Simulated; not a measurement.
# C₆H₅NO₂: geometry at several levels

Wanted for C₆H₅NO₂: geometry at several levels.

Method: the levels named in each step.

### Step 1. The structure to begin with

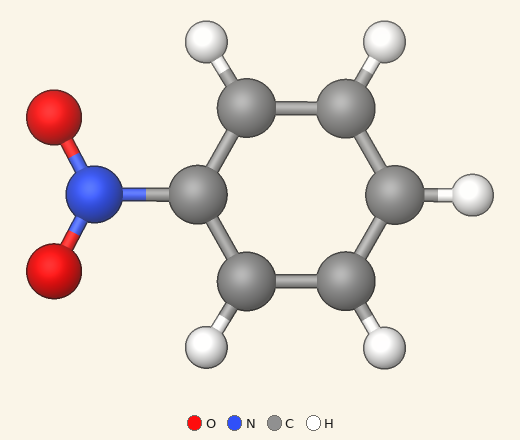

Start, viewed from a chosen angle; oxygen red, nitrogen blue, carbon grey, hydrogen white.

Coordinates:

```xyz
14

O     2.1164   -1.1549   -0.4232
N     1.6231   -0.0700   -0.2007
O     2.2458    0.9670   -0.1164
C     0.1924   -0.0081   -0.0255
C    -0.5554   -1.1758   -0.1125
C    -1.9254   -1.1098    0.0559
C    -2.5347    0.1088    0.3159
C    -1.7800    1.2695    0.4024
C    -0.4097    1.2174    0.2319
H    -0.0532   -2.1102   -0.3104
H    -2.5182   -2.0087   -0.0139
H    -3.6045    0.1547    0.4511
H    -2.2597    2.2146    0.6048
H     0.2029    2.1037    0.2919
```

### Step 2. A rough first relaxation, PBE-D4/def2-SVP

This run stands in another session on the same molecule. It ended at:

```xyz
14

O     2.1567   -1.1754   -0.4320
N     1.6623   -0.0715   -0.2064
O     2.2884    0.9840   -0.1194
C     0.1886   -0.0081   -0.0233
C    -0.5550   -1.1918   -0.1158
C    -1.9437   -1.1239    0.0580
C    -2.5637    0.1102    0.3186
C    -1.7967    1.2848    0.4066
C    -0.4071    1.2332    0.2352
H    -0.0315   -2.1350   -0.3207
H    -2.5469   -2.0415   -0.0100
H    -3.6548    0.1573    0.4535
H    -2.2852    2.2493    0.6110
H     0.2284    2.1265    0.2960
```

### Step 3. Relaxation, r2SCAN-D4/def2-TZVP

The input, input.yaml:

```yaml
crystal:
  periodic: [false, false, false]
  atoms:
    - { symbol: O, position_ang: [2.15670405, -1.17539725, -0.4319567] }
    - { symbol: "N", position_ang: [1.6622897, -0.07153384, -0.20638308] }
    - { symbol: O, position_ang: [2.28842693, 0.98403341, -0.11936052] }
    - { symbol: C, position_ang: [0.18856869, -0.00813901, -0.02331967] }
    - { symbol: C, position_ang: [-0.55502148, -1.19177831, -0.11575618] }
    - { symbol: C, position_ang: [-1.94365134, -1.12391753, 0.05799922] }
    - { symbol: C, position_ang: [-2.5636591, 0.1102487, 0.31860059] }
    - { symbol: C, position_ang: [-1.79673503, 1.28480217, 0.40657403] }
    - { symbol: C, position_ang: [-0.40711643, 1.23315777, 0.2351641] }
    - { symbol: H, position_ang: [-0.03149265, -2.13496289, -0.32073377] }
    - { symbol: H, position_ang: [-2.54691441, -2.04153651, -0.00995507] }
    - { symbol: H, position_ang: [-3.65483335, 0.15728525, 0.45347655] }
    - { symbol: H, position_ang: [-2.28520206, 2.24926503, 0.6109764] }
    - { symbol: H, position_ang: [0.22842649, 2.12651301, 0.29596409] }
basis:
  gaussian: { orbitals: def2-TZVP }
hamiltonian:
  xc: r2scan
  dispersion: d4
relax:
  f_tol: 0.004
  max_steps: 150
```

On the command line:

```sh
$ dft run input.yaml --threads 4 --pin off --max-ram 10240MiB --backend cpu --events-out ev --progress --plain --runs-dir out
```

Standard output:

```text
Warning: RAYON_NUM_THREADS=4 ignored (pool sized by the plan → 4); use --threads N
The last accepted step is kept in <dir> (removed where the run ends without a failure and the disk answers)
Engine: dft, x86_64-unknown-linux-gnu
Functional definition: r2SCAN
  parameter k0 = 0.174
  parameter k1 = 0.065
  parameter a1 = 4.9479
  exchange = r2scan_x(k0 = k0, k1 = k1, a1 = a1)
  correlation = r2scan_c
1757 factors; their error is unknown
mean field evaluation 1: about -11870.5704 eV, gradient 7.7e1 eV
mean field evaluation 2: about -11852.0950 eV, gradient 1.2e2 eV
mean field evaluation 4: about -11882.8240 eV, gradient 1.1e1 eV
mean field evaluation 8: about -11883.1838 eV, gradient 3.5e-1 eV
mean field evaluation 16: about -11883.1261 eV, gradient 2.7e-3 eV
mean field -11883.12611699 eV, -436.6968301272 hartree, gradient 8.4e-5 eV, S^2 0.000000; 0 other end points of the search recorded, 0 dependent functions left out
the calculation of the forces begins
reference -11883.12612831 eV, -436.6968305431 hartree; 32, 32 occupied and 277, 277 virtual orbitals, 1757 factors
relax step   1: F+E_penalty+E_count = -11883.22900207 eV  Δ(F+E_penalty+E_count) = +0.000e0 eV  max|allowed force component| = 6.009e-1 eV/Å  Δτ_max = 0.0000 Å  (36 SCF iters, accepted)
these checks for a lower state are left out or cut short: starts, cluster_reference, orbital_swaps, neighbouring_geometries, increment
1757 factors; their error is unknown
mean field -11883.17942199 eV, -436.6987890499 hartree, gradient 3.4e-5 eV, S^2 0.000000; 0 other end points of the search recorded, 0 dependent functions left out
the calculation of the forces begins
reference -11883.17943325 eV, -436.6987894636 hartree; 32, 32 occupied and 277, 277 virtual orbitals, 1757 factors
relax step   2: F+E_penalty+E_count = -11883.28274488 eV  Δ(F+E_penalty+E_count) = -5.374e-2 eV  max|allowed force component| = 1.761e-1 eV/Å  Δτ_max = 0.0256 Å  (37 SCF iters, accepted)
these checks for a lower state are left out or cut short: starts, cluster_reference, orbital_swaps, neighbouring_geometries, increment
1757 factors; their error is unknown
mean field evaluation 32: about -11883.2283 eV, gradient 1.2e0 eV
mean field -11883.18360400 eV, -436.6989427359 hartree, gradient 3.3e-5 eV, S^2 0.000000; 0 other end points of the search recorded, 0 dependent functions left out
the calculation of the forces begins
reference -11883.18361524 eV, -436.6989431488 hartree; 32, 32 occupied and 277, 277 virtual orbitals, 1757 factors
relax step   3: F+E_penalty+E_count = -11883.28709213 eV  Δ(F+E_penalty+E_count) = -4.347e-3 eV  max|allowed force component| = 6.440e-2 eV/Å  Δτ_max = 0.0092 Å  (39 SCF iters, accepted)
these checks for a lower state are left out or cut short: starts, cluster_reference, orbital_swaps, neighbouring_geometries, increment
1757 factors; their error is unknown
mean field -11883.18361051 eV, -436.6989429750 hartree, gradient 3.3e-5 eV, S^2 0.000000; 0 other end points of the search recorded, 0 dependent functions left out
the calculation of the forces begins
reference -11883.18362174 eV, -436.6989433879 hartree; 32, 32 occupied and 277, 277 virtual orbitals, 1757 factors
relax step   4: F+E_penalty+E_count = -11883.28710073 eV  Δ(F+E_penalty+E_count) = -8.599e-6 eV  max|allowed force component| = 5.841e-2 eV/Å  Δτ_max = 0.0020 Å  (38 SCF iters, accepted)
these checks for a lower state are left out or cut short: starts, cluster_reference, orbital_swaps, neighbouring_geometries, increment
1757 factors; their error is unknown
mean field -11883.18373544 eV, -436.6989475664 hartree, gradient 3.2e-5 eV, S^2 0.000000; 0 other end points of the search recorded, 0 dependent functions left out
the calculation of the forces begins
reference -11883.18374668 eV, -436.6989479793 hartree; 32, 32 occupied and 277, 277 virtual orbitals, 1757 factors
relax step   5: F+E_penalty+E_count = -11883.28722355 eV  Δ(F+E_penalty+E_count) = -1.228e-4 eV  max|allowed force component| = 2.424e-3 eV/Å  Δτ_max = 0.0026 Å  (37 SCF iters, accepted)
1757 factors; their error is unknown
mean field evaluation 64: about -11883.1318 eV, gradient 6.5e0 eV
mean field -11883.18373544 eV, -436.6989475664 hartree, gradient 3.3e-5 eV, S^2 0.000000; 1 other end points of the search recorded, 0 dependent functions left out
the calculation of the forces begins
reference -11883.18374668 eV, -436.6989479793 hartree; 32, 32 occupied and 277, 277 virtual orbitals, 1757 factors
Total energy: -11883.28723479 eV, -436.7027510971 hartree
Atom 0 at     2.136367    -1.165451    -0.427992 Å, force    -0.000088    -0.000112    -0.000551 eV/Å
Atom 1 at     1.640986    -0.070636    -0.203606 Å, force     0.001607    -0.000223     0.000882 eV/Å
Atom 2 at     2.266977     0.975879    -0.118088 Å, force    -0.000076     0.000263    -0.000496 eV/Å
Atom 3 at     0.178994    -0.007708    -0.022260 Å, force    -0.001760     0.000157    -0.000288 eV/Å
Atom 4 at    -0.556623    -1.180780    -0.113925 Å, force     0.002419     0.002113     0.000438 eV/Å
Atom 5 at    -1.932033    -1.113102     0.058295 Å, force    -0.002390    -0.000353    -0.000146 eV/Å
Atom 6 at    -2.545467     0.109490     0.316179 Å, force    -0.001252    -0.000032     0.000753 eV/Å
Atom 7 at    -1.786493     1.273041     0.403607 Å, force    -0.002320     0.000658     0.000017 eV/Å
Atom 8 at    -0.410046     1.222362     0.233851 Å, force     0.002132    -0.002424    -0.000223 eV/Å
Atom 9 at    -0.047823    -2.113763    -0.315539 Å, force    -0.001208    -0.001770     0.000044 eV/Å
Atom 10 at    -2.526396    -2.016897    -0.008936 Å, force     0.001606     0.000138    -0.000416 eV/Å
Atom 11 at    -3.620475     0.155722     0.449795 Å, force     0.000736    -0.000030    -0.000104 eV/Å
Atom 12 at    -2.267785     2.223078     0.604654 Å, force     0.001587    -0.000204    -0.000464 eV/Å
Atom 13 at     0.209607     2.106807     0.295254 Å, force    -0.000993     0.001819     0.000555 eV/Å
Dipole moment:    -0.945716     0.040701     0.117341 e Å
```

It took 86 s on 4 threads of Intel Xeon at 2.50GHz (Skylake/Cascade Lake), shared host; peak memory 0.56 GiB.

Step by step:

```csv
step,E - E(step 1) (eV),largest force component (eV/Å)
1,0.0000,0.6009
2,-0.0537,0.1761
3,-0.0581,0.0644
4,-0.0581,0.0584
5,-0.0582,0.0024
```

Step 1 is the start.

Before: Bond lengths: O1–N2 1.230 Å, N2–O3 1.230 Å, N2–C4 1.486 Å, C4–C5 1.401 Å, C5–C6 1.401 Å, C6–C7 1.406 Å, C7–C8 1.406 Å, C4–C9 1.401 Å, C8–C9 1.401 Å, C5–H10 1.098 Å, C6–H11 1.100 Å, C7–H12 1.100 Å, C8–H13 1.100 Å, C9–H14 1.098 Å. Angles (14 of 21 angles, heavy atoms first): O1–N2–O3 125.3°, O1–N2–C4 117.3°, O3–N2–C4 117.3°, N2–C4–C5 118.8°, N2–C4–C9 118.8°, C5–C4–C9 122.4°, C4–C5–C6 118.5°, C5–C6–C7 120.2°, C6–C7–C8 120.3°, C7–C8–C9 120.2°, C4–C9–C8 118.5°, C4–C5–H10 119.0°, C6–C5–H10 122.5°, C5–C6–H11 119.7°.

After: Bond lengths: O1–N2 1.222 Å, N2–O3 1.222 Å, N2–C4 1.475 Å, C4–C5 1.388 Å, C5–C6 1.388 Å, C6–C7 1.392 Å, C7–C8 1.392 Å, C4–C9 1.388 Å, C8–C9 1.388 Å, C5–H10 1.082 Å, C6–H11 1.084 Å, C7–H12 1.084 Å, C8–H13 1.084 Å, C9–H14 1.082 Å. Angles (14 of 21 angles, heavy atoms first): O1–N2–O3 124.9°, O1–N2–C4 117.6°, O3–N2–C4 117.6°, N2–C4–C5 118.8°, N2–C4–C9 118.8°, C5–C4–C9 122.4°, C4–C5–C6 118.4°, C5–C6–C7 120.2°, C6–C7–C8 120.4°, C7–C8–C9 120.2°, C4–C9–C8 118.4°, C4–C5–H10 119.5°, C6–C5–H10 122.1°, C5–C6–H11 119.7°.

### Step 4. Relaxation, B3LYP-D4/def2-TZVP

input.yaml, as its differences from that of step 3:

```diff
@@ -20,3 +20,3 @@
 hamiltonian:
-  xc: r2scan
+  xc: { name: B3LYP }
   dispersion: d4
```

On the command line:

```sh
$ dft run input.yaml --threads 4 --pin off --max-ram 10240MiB --backend cpu --events-out ev --progress --plain --runs-dir out
```

Standard output:

```text
Warning: RAYON_NUM_THREADS=4 ignored (pool sized by the plan → 4); use --threads N
The last accepted step is kept in <dir> (removed where the run ends without a failure and the disk answers)
Engine: dft, x86_64-unknown-linux-gnu
Functional definition: B3LYP
  parameter a0 = 0.2
  parameter ax = 0.72
  parameter ac = 0.81
  exchange = (1 - a0 - ax)*slater_x + ax*b88_x + a0*exact_x
  correlation = (1 - ac)*vwn_rpa_c + ac*lyp_c
1757 factors; their error is unknown
mean field evaluation 1: about -11877.1657 eV, gradient 7.7e1 eV
mean field evaluation 2: about -11864.8828 eV, gradient 1.1e2 eV
mean field evaluation 4: about -11889.1675 eV, gradient 8.3e0 eV
mean field evaluation 8: about -11889.3193 eV, gradient 2.6e-1 eV
mean field evaluation 16: about -11889.3156 eV, gradient 1.1e-2 eV
mean field -11889.31562000 eV, -436.9242901674 hartree, gradient 2.9e-5 eV, S^2 0.000000; 0 other end points of the search recorded, 0 dependent functions left out
the calculation of the forces begins
reference -11889.31590904 eV, -436.9243007895 hartree; 32, 32 occupied and 277, 277 virtual orbitals, 1757 factors
relax step   1: F+E_penalty+E_count = -11889.94429018 eV  Δ(F+E_penalty+E_count) = +0.000e0 eV  max|allowed force component| = 7.328e-1 eV/Å  Δτ_max = 0.0000 Å  (35 SCF iters, accepted)
these checks for a lower state are left out or cut short: starts, cluster_reference, orbital_swaps, neighbouring_geometries, increment
1757 factors; their error is unknown
mean field -11889.37716605 eV, -436.9265519431 hartree, gradient 1.5e-5 eV, S^2 0.000000; 0 other end points of the search recorded, 0 dependent functions left out
the calculation of the forces begins
reference -11889.37745341 eV, -436.9265625034 hartree; 32, 32 occupied and 277, 277 virtual orbitals, 1757 factors
relax step   2: F+E_penalty+E_count = -11890.00989324 eV  Δ(F+E_penalty+E_count) = -6.560e-2 eV  max|allowed force component| = 2.168e-1 eV/Å  Δτ_max = 0.0272 Å  (37 SCF iters, accepted)
these checks for a lower state are left out or cut short: starts, cluster_reference, orbital_swaps, neighbouring_geometries, increment
1757 factors; their error is unknown
mean field evaluation 32: about -11889.3810 eV, gradient 5.9e-4 eV
mean field -11889.38098851 eV, -436.9266924160 hartree, gradient 1.5e-5 eV, S^2 0.000000; 0 other end points of the search recorded, 0 dependent functions left out
the calculation of the forces begins
reference -11889.38127526 eV, -436.9267029539 hartree; 32, 32 occupied and 277, 277 virtual orbitals, 1757 factors
relax step   3: F+E_penalty+E_count = -11890.01526328 eV  Δ(F+E_penalty+E_count) = -5.370e-3 eV  max|allowed force component| = 6.963e-2 eV/Å  Δτ_max = 0.0098 Å  (38 SCF iters, accepted)
these checks for a lower state are left out or cut short: starts, cluster_reference, orbital_swaps, neighbouring_geometries, increment
1757 factors; their error is unknown
mean field -11889.38098104 eV, -436.9266921414 hartree, gradient 1.6e-5 eV, S^2 0.000000; 0 other end points of the search recorded, 0 dependent functions left out
the calculation of the forces begins
reference -11889.38126779 eV, -436.9267026792 hartree; 32, 32 occupied and 277, 277 virtual orbitals, 1757 factors
relax step   4: F+E_penalty+E_count = -11890.01526981 eV  Δ(F+E_penalty+E_count) = -6.534e-6 eV  max|allowed force component| = 6.503e-2 eV/Å  Δτ_max = 0.0017 Å  (38 SCF iters, accepted)
these checks for a lower state are left out or cut short: starts, cluster_reference, orbital_swaps, neighbouring_geometries, increment
1757 factors; their error is unknown
mean field -11889.38064068 eV, -436.9266796332 hartree, gradient 1.3e-5 eV, S^2 0.000000; 0 other end points of the search recorded, 0 dependent functions left out
the calculation of the forces begins
reference -11889.38092742 eV, -436.9266901709 hartree; 32, 32 occupied and 277, 277 virtual orbitals, 1757 factors
relax step   5: F+E_penalty+E_count = -11890.01495875 eV  Δ(F+E_penalty+E_count) = +3.111e-4 eV  max|allowed force component| = 1.324e-1 eV/Å  Δτ_max = 0.0065 Å  (38 SCF iters, rejected (line search))
these checks for a lower state are left out or cut short: starts, cluster_reference, orbital_swaps, neighbouring_geometries, increment
1757 factors; their error is unknown
mean field -11889.38118257 eV, -436.9266995474 hartree, gradient 1.4e-5 eV, S^2 0.000000; 0 other end points of the search recorded, 0 dependent functions left out
the calculation of the forces begins
reference -11889.38146936 eV, -436.9267100867 hartree; 32, 32 occupied and 277, 277 virtual orbitals, 1757 factors
relax step   6: F+E_penalty+E_count = -11890.01542960 eV  Δ(F+E_penalty+E_count) = -1.598e-4 eV  max|allowed force component| = 1.601e-3 eV/Å  Δτ_max = 0.0028 Å  (39 SCF iters, accepted)
1757 factors; their error is unknown
mean field evaluation 64: about -11876.8640 eV, gradient 7.8e1 eV
mean field -11889.38118257 eV, -436.9266995474 hartree, gradient 1.5e-5 eV, S^2 0.000000; 1 other end points of the search recorded, 0 dependent functions left out
the calculation of the forces begins
reference -11889.38146936 eV, -436.9267100867 hartree; 32, 32 occupied and 277, 277 virtual orbitals, 1757 factors
Total energy: -11890.01571639 eV, -436.9500182352 hartree
Atom 0 at     2.138643    -1.163107    -0.427826 Å, force    -0.000128    -0.001514    -0.000461 eV/Å
Atom 1 at     1.641811    -0.070684    -0.203627 Å, force     0.000103    -0.000032     0.000107 eV/Å
Atom 2 at     2.268955     0.973329    -0.118653 Å, force     0.000053     0.001601    -0.000009 eV/Å
Atom 3 at     0.179708    -0.007734    -0.022372 Å, force    -0.000234    -0.000026     0.000230 eV/Å
Atom 4 at    -0.557128    -1.179146    -0.113652 Å, force     0.000620    -0.000036    -0.000036 eV/Å
Atom 5 at    -1.931903    -1.112051     0.058406 Å, force    -0.000669    -0.000150     0.000092 eV/Å
Atom 6 at    -2.545458     0.109472     0.316295 Å, force     0.000067     0.000025    -0.000200 eV/Å
Atom 7 at    -1.786492     1.271994     0.403419 Å, force    -0.000638     0.000196     0.000148 eV/Å
Atom 8 at    -0.410747     1.220791     0.233661 Å, force     0.000619    -0.000035    -0.000032 eV/Å
Atom 9 at    -0.052948    -2.111969    -0.314736 Å, force    -0.000250     0.000014     0.000172 eV/Å
Atom 10 at    -2.524389    -2.014619    -0.008978 Å, force     0.000174     0.000185     0.000089 eV/Å
Atom 11 at    -3.618487     0.155599     0.449801 Å, force     0.000375     0.000019    -0.000289 eV/Å
Atom 12 at    -2.266064     2.220681     0.603946 Å, force     0.000151    -0.000225     0.000026 eV/Å
Atom 13 at     0.204289     2.105485     0.295605 Å, force    -0.000244    -0.000024     0.000163 eV/Å
Dipole moment:    -0.963080     0.041456     0.119456 e Å
```

It took 2.2 min on 4 threads of Intel Xeon at 2.50GHz (Skylake/Cascade Lake), shared host; peak memory 1.2 GiB.

Step by step:

```
step  energy from step 1 (eV)  largest force component (eV/Å)
   1                   0.0000                          0.7328
   2                  -0.0656                          0.2168
   3                  -0.0710                          0.0696
   4                  -0.0710                          0.0650
   5                  -0.0707                          0.1324
   6                  -0.0711                          0.0016
```

Step 1 is the start. Step 5 was tried and not accepted.

Before: Bond lengths: O1–N2 1.230 Å, N2–O3 1.230 Å, N2–C4 1.486 Å, C4–C5 1.401 Å, C5–C6 1.401 Å, C6–C7 1.406 Å, C7–C8 1.406 Å, C4–C9 1.401 Å, C8–C9 1.401 Å, C5–H10 1.098 Å, C6–H11 1.100 Å, C7–H12 1.100 Å, C8–H13 1.100 Å, C9–H14 1.098 Å. Angles (14 of 21 angles, heavy atoms first): O1–N2–O3 125.3°, O1–N2–C4 117.3°, O3–N2–C4 117.3°, N2–C4–C5 118.8°, N2–C4–C9 118.8°, C5–C4–C9 122.4°, C4–C5–C6 118.5°, C5–C6–C7 120.2°, C6–C7–C8 120.3°, C7–C8–C9 120.2°, C4–C9–C8 118.5°, C4–C5–H10 119.0°, C6–C5–H10 122.5°, C5–C6–H11 119.7°.

After: Bond lengths: O1–N2 1.221 Å, N2–O3 1.221 Å, N2–C4 1.475 Å, C4–C5 1.387 Å, C5–C6 1.387 Å, C6–C7 1.391 Å, C7–C8 1.391 Å, C4–C9 1.387 Å, C8–C9 1.387 Å, C5–H10 1.079 Å, C6–H11 1.082 Å, C7–H12 1.082 Å, C8–H13 1.082 Å, C9–H14 1.079 Å. Angles (14 of 21 angles, heavy atoms first): O1–N2–O3 124.7°, O1–N2–C4 117.7°, O3–N2–C4 117.7°, N2–C4–C5 118.9°, N2–C4–C9 118.9°, C5–C4–C9 122.3°, C4–C5–C6 118.5°, C5–C6–C7 120.2°, C6–C7–C8 120.3°, C7–C8–C9 120.2°, C4–C9–C8 118.5°, C4–C5–H10 119.6°, C6–C5–H10 121.9°, C5–C6–H11 119.7°.

### Step 5. Geometries side by side

| level | O1–N2 (Å) | N2–O3 (Å) | N2–C4 (Å) | rotational constants (MHz) | dipole (D) | CPU time |
| --- | --- | --- | --- | --- | --- | --- |
| r2SCAN-D4/def2-TZVP | 1.2224 | 1.2224 | 1.4745 | 3993, 1292.8, 976.61 | 4.58 | 5.3 min |
| B3LYP-D4/def2-TZVP | 1.2209 | 1.2209 | 1.4746 | 4004.5, 1291.7, 976.69 | 4.67 | 8 min |

Constants are for the commonest isotopes at the equilibrium geometry; times are CPU times of the relaxations.

### Step 6. What came out

| quantity | value |
| --- | --- |
| O1–N2 at B3LYP-D4/def2-TZVP | 1.221 Å |
| N2–O3 at B3LYP-D4/def2-TZVP | 1.221 Å |
| N2–C4 at B3LYP-D4/def2-TZVP | 1.475 Å |

What this shows: The O1–N2 distance agrees within 0.002 Å over the levels.
